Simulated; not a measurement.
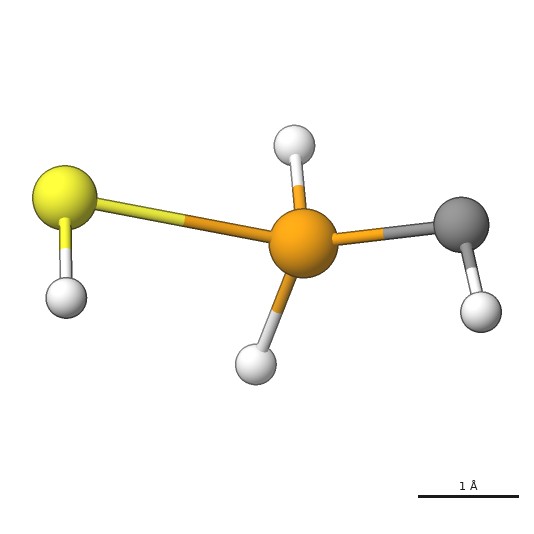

(Drawn from a calculation with the program.)

The picture shows a molecular structure as a ball-and-stick model. Colours: sulfur yellow, carbon grey, selenium orange, hydrogen white.

Describe the molecule.

The molecule is CH₄SSe. The point group is C1. Coordination, clear cases only: 1 S bent; 1 C bent.

A run of the PBE0-D4/def2-TZVP calculation behind this (7 atoms in its input) took 74 s on 2 threads of Intel Xeon Platinum 8259CL. The host was shared, so the time is rough. The program was a development build.
